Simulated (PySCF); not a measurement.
# RuOF₂: structure of the singlet

Aim: relax RuOF₂ as a singlet from a T-shaped (ligand arrangement 1) start, check by its vibrations whether the end is a minimum, and collect its spectrum and constants.

Method: PBE0, basis Ru def2-TZVP with ECP28, O def2-TZVP, F def2-TZVP, scalar-relativistic core potentials, no spin–orbit coupling, density fitting; program: PySCF 2.14.0.

## (1) The starting structure

4 atoms, charge 0, spin multiplicity 1.

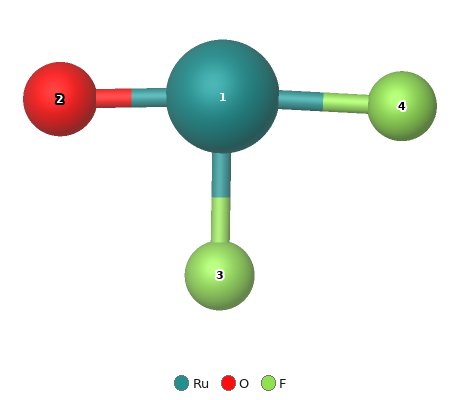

Start geometry, drawn with ruthenium teal, oxygen red, fluorine green; atoms are numbered from 1 in the order of the file.

Coordinates in bohr (charge 0 multiplicity 1):
```
Ru    0.0000    0.0000    0.0000
O    -3.2295    0.0000    0.1128
F     0.0000    0.0000    3.5716
F     3.5693    0.0000    0.1247
```

## (2) The SCF at the typed geometry

The steps below are one call of a driver around PySCF. For each, scf.py gives the equivalent set-up of the SCF; relaxations use the driver's own optimiser. After this first run the driver tries any further starts and a stability analysis.

File scf.py:

```python
from pyscf import gto, scf, dft
mol = gto.M(atom='''
Ru     0.000000     0.000000     0.000000
O     -1.709000     0.000000     0.059700
F      0.000000     0.000000     1.890000
F      1.888800     0.000000     0.066000''',
    basis={'Ru': 'def2-TZVP', 'O': 'def2-TZVP', 'F': 'def2-TZVP'},
    ecp={'Ru': 'def2-TZVP'},
    charge=0, spin=0)
mf = dft.RKS(mol, xc='PBE0')
mf.grids.atom_grid = (50, 194)
aux = {'Ru': 'def2-universal-JKFIT', 'O': 'def2-universal-JKFIT', 'F': 'def2-universal-JKFIT'}
mf = mf.density_fit(auxbasis=aux)
mf.conv_tol = 1e-08
mf.diis_space = 10
mf.max_cycle = 60
mf.init_guess = 'minao'
mf.verbose = 4
mf.kernel()
```

The run is started by

```bash
$ OMP_NUM_THREADS=4 python axn.py task.json out
```

Output, cut to the lines that bear on the results:

```text
[... the frontier levels of the middle cycles are left out ...]
init E= -361.638052019529
  HOMO = -0.613212919932504  LUMO = -0.56951647303225  gap/eV = 1.18904
cycle= 1 E= -369.369029639596  delta_E= -7.73  |g|= 1.09  |ddm|= 4.57
  HOMO = -0.108078205824544  LUMO = -0.0856710878255628  gap/eV = 0.60973
cycle= 2 E= -367.957334773229  delta_E= 1.41  |g|= 2.91  |ddm|= 2.06
  HOMO = -0.241009284820559  LUMO = -0.133406417131486  gap/eV = 2.92802
cycle= 3 E= -369.530359702531  delta_E= -1.57  |g|= 0.558  |ddm|= 1.58
cycle= 4 E= -369.567259544707  delta_E= -0.0369  |g|= 0.362  |ddm|= 0.538
cycle= 5 E= -369.564734120274  delta_E= 0.00253  |g|= 0.368  |ddm|= 0.266
cycle= 6 E= -369.589234750606  delta_E= -0.0245  |g|= 0.0257  |ddm|= 0.151
cycle= 7 E= -369.589397218821  delta_E= -0.000162  |g|= 0.00929  |ddm|= 0.0231
cycle= 8 E= -369.589427997115  delta_E= -3.08e-05  |g|= 0.00676  |ddm|= 0.0147
cycle= 9 E= -369.58944209244  delta_E= -1.41e-05  |g|= 0.00274  |ddm|= 0.00632
cycle= 10 E= -369.589456544773  delta_E= -1.45e-05  |g|= 0.00111  |ddm|= 0.0122
cycle= 11 E= -369.589467383318  delta_E= -1.08e-05  |g|= 0.000814  |ddm|= 0.0129
cycle= 12 E= -369.589477316798  delta_E= -9.93e-06  |g|= 0.0005  |ddm|= 0.0182
cycle= 13 E= -369.589481029939  delta_E= -3.71e-06  |g|= 0.000225  |ddm|= 0.0179
cycle= 14 E= -369.589481074862  delta_E= -4.49e-08  |g|= 5.23e-05  |ddm|= 0.00146
cycle= 15 E= -369.589481077451  delta_E= -2.59e-09  |g|= 1.54e-05  |ddm|= 0.000338
  HOMO = -0.310036937068993  LUMO = -0.203094149762914  gap/eV = 2.91006
Extra cycle  E= -369.589481077317  delta_E= 1.34e-10  |g|= 4.03e-05  |ddm|= 3.36e-05
converged SCF energy = -369.589481077317
```

This step, with its further starts and checks, needed 8 s of wall time on 4 threads of Arm Neoverse V2, shared host.

The starts that the driver tried:

```
                      start  energy (Eh)
    the minimal-basis guess  -369.589481
a thermally smeared density  -369.589481
      a smeared PBE density  -369.589481
```

No lower closed-shell solution turned up from the other starts or in the test of internal stability.

## (3) Relaxation: T-shaped (ligand arrangement 1) start, singlet

The program finds Cs symmetry in the start, which this walk keeps.

Changes to scf.py since step 2:

```diff
@@ -3,4 +3,4 @@
-Ru     0.000000     0.000000     0.000000
-O     -1.709000     0.000000     0.059700
-F      0.000000     0.000000     1.890000
-F      1.888800     0.000000     0.066000''',
+Ru    -0.054837     0.000000    -0.244495
+O     -1.763837     0.000000    -0.184795
+F     -0.054837     0.000000     1.645505
+F      1.833963     0.000000    -0.178495''',
@@ -17 +16,0 @@
-mf.init_guess = 'minao'
```

Steps of the walk:

```
step  energy (Eh)  change (kJ/mol)  largest symmetric gradient (Eh/bohr)
   0  -369.589481             0.00                               0.09932
   1  -369.615489           -68.28                               0.03927
   2  -369.634604          -118.47                               0.02900
   3  -369.638882          -129.70                               0.08650
   4  -369.646285          -149.14                               0.03100
   5  -369.648361          -154.59                               0.00999
   6  -369.649589          -157.81                               0.00594
   7  -369.649774          -158.30                               0.00294
   8  -369.649799          -158.36                               0.00079
   9  -369.649811          -158.40                               0.00063
  10  -369.649812          -158.40                               0.00042
  11  -369.649812          -158.40                               0.00010
```

The walk took 20 s.

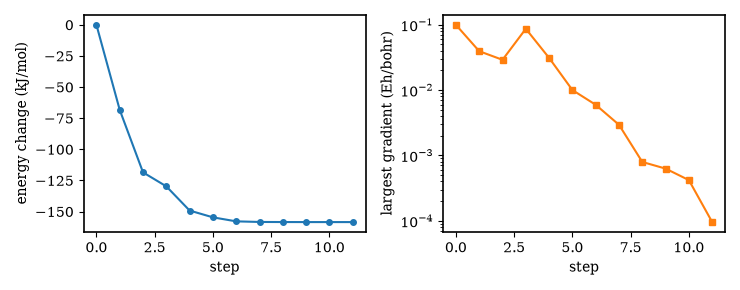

How energy and gradient fall.

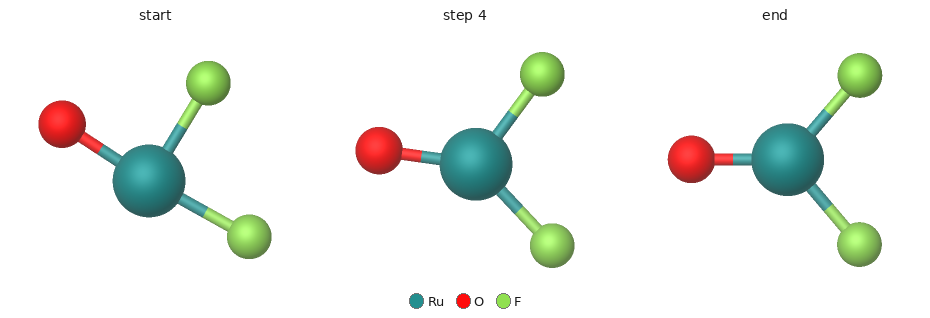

The geometry along the walk, at one scale.

It settles in C2v symmetry, 158.4 kJ/mol below the start, after 11 steps: Ru–F 1.833 Å (×2), Ru–O 1.585 Å; F–Ru–F 99.4°, F–Ru–O 130.3° (×2).

## (4) Frequencies

The point is checked on the finer grid, and tightened if its gradient asks for it. The Hessian and the dipole derivatives come from central differences of analytic gradients, with steps of 0.02 bohr.

Changes to scf.py since step 3:

```diff
@@ -3,4 +3,4 @@
-Ru    -0.054837     0.000000    -0.244495
-O     -1.763837     0.000000    -0.184795
-F     -0.054837     0.000000     1.645505
-F      1.833963     0.000000    -0.178495''',
+Ru    -0.109080     0.000000    -0.065560
+O     -1.467618     0.000000    -0.882071
+F      0.189501     0.000000     1.742800
+F      1.627921     0.000000    -0.650491''',
@@ -11 +11 @@
-mf.grids.atom_grid = (50, 194)
+mf.grids.atom_grid = (75, 302)
@@ -14 +14 @@
-mf.conv_tol = 1e-08
+mf.conv_tol = 1e-10
```

This SCF starts from the last density.

Log of the central SCF (cycles and frontier levels):

```text
init E= -369.649713742719
  HOMO = -0.301225689842007  LUMO = -0.167603937312162  gap/eV = 3.63603
cycle= 1 E= -369.649713742534  delta_E= 1.85e-10  |g|= 3.43e-05  |ddm|= 1.86e-05
  HOMO = -0.301219115586045  LUMO = -0.167601114023331  gap/eV = 3.63593
cycle= 2 E= -369.649713739803  delta_E= 2.73e-09  |g|= 0.000131  |ddm|= 6.61e-05
  HOMO = -0.301223842147233  LUMO = -0.167602763884506  gap/eV = 3.63601
cycle= 3 E= -369.649713742732  delta_E= -2.93e-09  |g|= 2.86e-06  |ddm|= 5.24e-05
  HOMO = -0.301224095840177  LUMO = -0.167603075139034  gap/eV = 3.63601
cycle= 4 E= -369.649713742734  delta_E= -1.48e-12  |g|= 8.3e-07  |ddm|= 1.86e-06
  HOMO = -0.301224070290677  LUMO = -0.167603076284529  gap/eV = 3.63601
Extra cycle  E= -369.649713742734  delta_E= -3.41e-13  |g|= 1.78e-06  |ddm|= 1.29e-06
converged SCF energy = -369.649713742734
```

The whole step took 34 s.

Geometry: C2v; Ru–F 1.833 Å (×2), Ru–O 1.585 Å; F–Ru–F 99.2°, F–Ru–O 130.4° (×2).

Modes, for the most abundant isotopes:

```csv
symmetry,ω (cm⁻¹),IR (km/mol),type
a1,178,8.0,bend
b1,197,10.1,bend
b2,204,24.5,bend
b2,640,148,stretch
a1,680,102,stretch
a1,1158,189,stretch
```

Every mode is real; the point is a minimum.

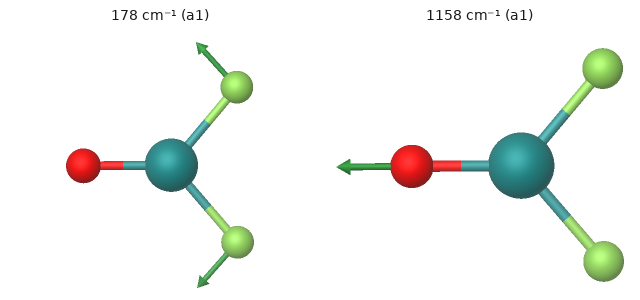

Displacements of 2 of the modes, as arrows (one member where a mode is degenerate).

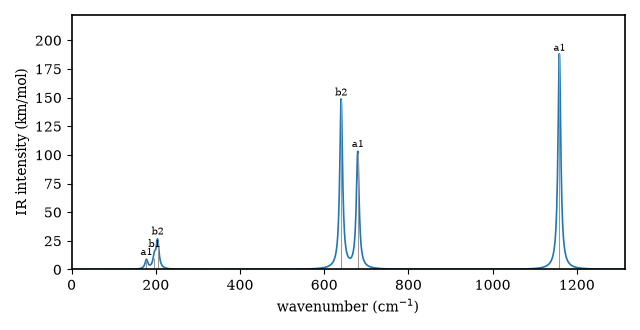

The harmonic infrared spectrum (widths in cm⁻¹). Lines are broadened to a width of 8 cm⁻¹ (Lorentzian).

Constants and moments:

| Quantity | Value |
| --- | --- |
| Dipole moment | 1.99 D |
| Highest occupied level | -8.20 eV |
| Lowest empty level | -4.56 eV |
| Rotational constants | 0.2276, 0.1847, 0.102 cm⁻¹ |
| Zero-point energy | 18.3 kJ/mol |
| Principal polarisabilities | 27.1, 32.0, 43.3 bohr³ |
| Atomisation energy without zero-point energy | 1272 kJ/mol |
| Principal traceless quadrupole moments about the centre of mass | -2.26, -1.63, 3.89 D Å |
| Entropy at 298.15 K and 1 bar | 303.4 J/(mol K) |
| Heat capacity Cp at 298.15 K | 65.1 J/(mol K) |
| Enthalpy at 298.15 K above 0 K | 15.16 kJ/mol |
| Rotational symmetry number | 2 |

Populations by atom (charges in e):

```csv
atom,Mulliken,Löwdin,polar tensor,Mayer order to Ru1
Ru1,1.37,0.68,1.97,–
O2,-0.43,-0.14,-0.65,2.07
"F3,4",-0.47,-0.27,-0.66,0.75
```

Outer orbital energies (eV). occupied: -13.63, -12.76, -12.23, -12.22, -12.17, -11.84, -8.28, -8.20; empty: -4.56, -3.70, -2.77, 0.34.

Mulliken populations on Ru1 (outside its core potential): s 2.34, p 6.13, d 6.12, f 0.04.

## (5) The broken-symmetry singlet

A stability analysis found the closed shell of the lowest minimum unstable towards spin polarisation, so the unrestricted solution is followed.

The program finds C2v symmetry in the start, which may break. The walk stops when the largest gradient is under 0.0003 Eh/bohr and the energy has settled too.

Changes to scf.py since step 4:

```diff
@@ -3,4 +3,4 @@
-Ru    -0.109080     0.000000    -0.065560
-O     -1.467618     0.000000    -0.882071
-F      0.189501     0.000000     1.742800
-F      1.627921     0.000000    -0.650491''',
+Ru    -0.108682     0.000000    -0.065320
+O     -1.467220     0.000000    -0.881831
+F      0.189899     0.000000     1.743040
+F      1.628319     0.000000    -0.650251''',
@@ -10,2 +10,2 @@
-mf = dft.RKS(mol, xc='PBE0')
-mf.grids.atom_grid = (75, 302)
+mf = dft.UKS(mol, xc='PBE0')
+mf.grids.atom_grid = (50, 194)
@@ -14 +14 @@
-mf.conv_tol = 1e-10
+mf.conv_tol = 1e-08
```

The optimiser's trace:

```
step  energy (Eh)  change (kJ/mol)  largest gradient (Eh/bohr)
   0  -369.651027             0.00                     0.01124
   1  -369.651275            -0.65                     0.00417
   2  -369.651371            -0.90                     0.00185
   3  -369.651435            -1.07                     0.00034
   4  -369.651432            -1.06                     0.00057
   5  -369.651435            -1.07                     0.00003
```

The walk took 18 s.

Positions (Å) and forces (eV/Å) along the way:

```
step 0
Ru  -0.109   0.000  -0.065   0.576   0.000   0.353
O   -1.467   0.000  -0.882  -0.579   0.000  -0.350
F    0.190   0.000   1.743  -0.076   0.000   0.130
F    1.628   0.000  -0.650   0.079   0.000  -0.134
step 1
Ru  -0.101   0.000  -0.060  -0.067   0.000  -0.038
O   -1.472   0.000  -0.885   0.214   0.000   0.128
F    0.181   0.000   1.755  -0.084   0.000  -0.026
F    1.634   0.000  -0.664  -0.063   0.000  -0.064
step 3
Ru  -0.086  -0.001  -0.051   0.018   0.006   0.008
O   -1.454   0.000  -0.875  -0.006  -0.002  -0.003
F    0.150   0.000   1.770  -0.005  -0.002  -0.006
F    1.633   0.000  -0.698  -0.006  -0.002   0.001
step 5
Ru  -0.085   0.000  -0.051   0.000   0.000  -0.002
O   -1.454   0.000  -0.874   0.000   0.000   0.000
F    0.149   0.000   1.770  -0.001   0.000   0.001
F    1.633   0.000  -0.699   0.001   0.000   0.001
```

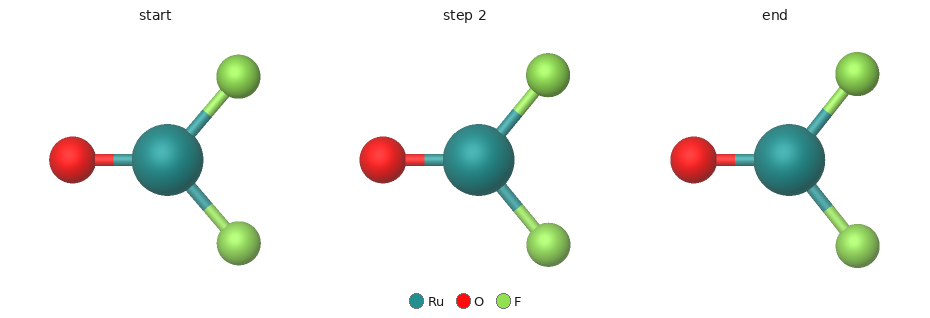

Start and end of the relaxation, with a step between.

It settles in C2v symmetry, 1.1 kJ/mol below the start, after 5 steps: Ru–F 1.836 Å (×2), Ru–O 1.597 Å; F–Ru–F 103.4°, F–Ru–O 128.3° (×2).

## (6) Is it a minimum? Harmonic modes

As before: finer grid, then central differences.

Changes to scf.py since step 5:

```diff
@@ -3,4 +3,4 @@
-Ru    -0.108682     0.000000    -0.065320
-O     -1.467220     0.000000    -0.881831
-F      0.189899     0.000000     1.743040
-F      1.628319     0.000000    -0.650251''',
+Ru    -0.097311     0.000000    -0.058485
+O     -1.466418     0.000002    -0.881336
+F      0.136228    -0.000002     1.762516
+F      1.620322    -0.000001    -0.706807''',
@@ -11 +11 @@
-mf.grids.atom_grid = (50, 194)
+mf.grids.atom_grid = (75, 302)
@@ -14 +14 @@
-mf.conv_tol = 1e-08
+mf.conv_tol = 1e-10
```

SCF at the final geometry:

```text
init E= -369.651318900273
[... the frontier-level lines of each cycle are left out ...]
cycle= 1 E= -369.651318900279  delta_E= -5.57e-12  |g|= 6.27e-06  |ddm|= 8.17e-06
Extra cycle  E= -369.65131890012  delta_E= 1.59e-10  |g|= 2.3e-05  |ddm|= 1.36e-05
converged SCF energy = -369.65131890012  <S^2> = 0.42574555  2S+1 = 1.6440749
```

The whole step needed 63 s of wall time on 4 threads of Arm Neoverse V2, shared host.

Geometry: C2v; Ru–F 1.836 Å (×2), Ru–O 1.597 Å; F–Ru–F 103.4°, F–Ru–O 128.3° (×2).

Harmonic modes (main isotopes):

| ω (cm⁻¹) | IR (km/mol) | type |
| --- | --- | --- |
| 156 | 10.9 | bend |
| 192 | 12.5 | bend |
| 201 | 21.6 | bend |
| 649 | 153 | stretch |
| 673 | 83.7 | stretch |
| 1080 | 227 | stretch |

No imaginary mode, so this is a minimum.

The SCF density has lower symmetry than the nuclear frame, so the modes carry no labels.

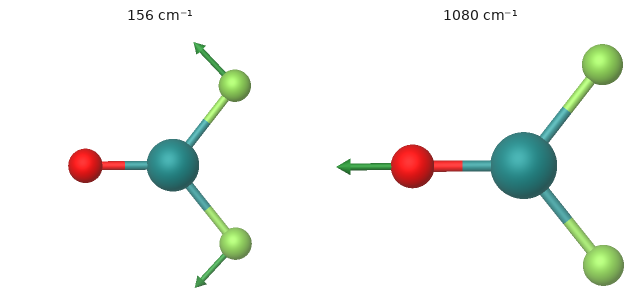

How the atoms move in 2 of the modes.

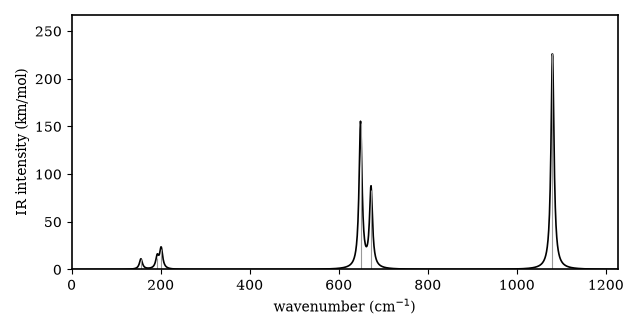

The harmonic infrared spectrum (widths in cm⁻¹). Lines are broadened to a width of 8 cm⁻¹ (Lorentzian).

Constants and moments:

```
Dipole moment                                                   : 1.65 D
Highest occupied level                                          : -8.38 eV
Lowest empty level                                              : -4.45 eV
Rotational constants                                            : 0.2138, 0.1915, 0.101 cm⁻¹
Zero-point energy                                               : 17.7 kJ/mol
Principal polarisabilities                                      : 26.0, 32.7, 43.3 bohr³
Atomisation energy without zero-point energy                    : 1276 kJ/mol
Principal traceless quadrupole moments about the centre of mass : -2.86, -1.88, 4.74 D Å
Entropy at 298.15 K and 1 bar                                   : 304.9 J/(mol K)
Heat capacity Cp at 298.15 K                                    : 65.5 J/(mol K)
Enthalpy at 298.15 K above 0 K                                  : 15.30 kJ/mol
Rotational symmetry number                                      : 2
Spin squared ⟨S²⟩                                               : 0.426
```

Charges (e) and bond orders:

```json
{"atom": "Ru1", "Mulliken": "1.40", "Löwdin": "0.72", "polar tensor": "2.02", "spin (Mulliken)": "0.00", "Mayer order to Ru1": "–"}
{"atom": "O2", "Mulliken": "-0.45", "Löwdin": "-0.16", "polar tensor": "-0.71", "spin (Mulliken)": "0.00", "Mayer order to Ru1": "2.05"}
{"atom": "F3,4", "Mulliken": "-0.47", "Löwdin": "-0.28", "polar tensor": "-0.65", "spin (Mulliken)": "0.00", "Mayer order to Ru1": "0.74"}
```

Mulliken populations on Ru1 (outside its core potential): s 2.33, p 6.14, d 6.10, f 0.04.

## (7) All stationary points

| spin | group | bonds | imaginary modes (cm⁻¹) | ΔE (kJ/mol) | with zero-point energy |
| --- | --- | --- | --- | --- | --- |
| broken-symmetry (Ms = 0) | C2v (density of lower symmetry) | Ru–F 1.836 Å (×2), Ru–O 1.597 Å | none | 0.0 | 0.0 |
| singlet | C2v | Ru–F 1.833 Å (×2), Ru–O 1.585 Å | none | 4.2 | 4.8 |

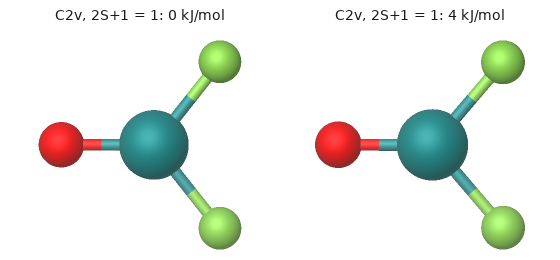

The points, lowest first (ruthenium teal, oxygen red, fluorine green).

## (8) What came out

| quantity | value |
| --- | --- |
| minimum | broken-symmetry (Ms = 0), C2v |
| geometry | Ru–F 1.836 Å (×2), Ru–O 1.597 Å; F–Ru–F 103.4°, F–Ru–O 128.3° (×2) |
| wavenumbers (cm⁻¹) | 156, 192, 201, 649, 673, 1080 |
| dipole moment | 1.65 D |
| highest occupied, lowest empty level (either spin) | -8.38, -4.45 eV |
| polar-tensor charge of Ru1 | +2.02 e |
| zero-point energy | 17.7 kJ/mol |
| entropy at 298.15 K | 304.9 J/(mol K) |
| atomisation energy (no zero-point energy) | 1276 kJ/mol |
| ⟨S²⟩ | 0.426 |

The T-shaped (ligand arrangement 1) start (Cs) ends in a minimum of C2v symmetry. The determinant is spin-contaminated (⟨S²⟩ = 0.43 against 0.00), so it is no pure spin state. In the infrared the band at 1080 cm⁻¹ (stretch) leads. Other starts or spin states, not run here, may lie lower. The determinant is spin-contaminated (⟨S²⟩ = 0.43, pure value 0.00). The SCF density has lower symmetry than the nuclear frame.

The search up to here took 2.5 min.
